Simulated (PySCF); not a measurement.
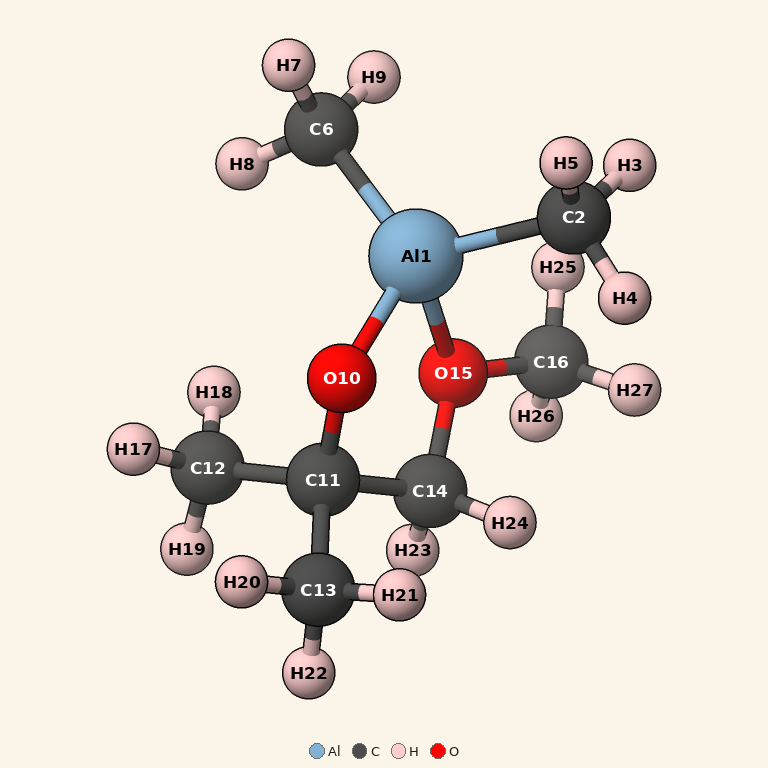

The geometry was computed by an optimisation with PBE0-D3(BJ)/def2-SVP. No frequency run is at hand to confirm it as a minimum. Method: delta-SCF UKS SCAN, pcX-2 on the ionised atom (unc-x2c-TZVPall on a metal), pcseg-1 elsewhere, spin-free X2C (PySCF 2.14.0).

Give the core-electron binding energies (to vacuum; p and d levels without spin–orbit splitting) of Al1 1s, Al1 2p, C2 1s, O10 1s, C11 1s, C12 1s, C14 1s, O15 1s, C16 1s.

```csv
atom,level,binding energy (eV)
Al1,1s,1565.4
Al1,2p,79.0
C2,1s,288.9
O10,1s,536.2
C11,1s,291.9
C12,1s,290.2
C14,1s,292.4
O15,1s,539.9
C16,1s,293.1
```

Cost: the PySCF run behind this (27 atoms in its input) took 2.8 min of wall time on 2 threads of Intel Xeon Platinum 8259CL, with a peak memory of 1.5 GiB. The host was shared with other jobs.
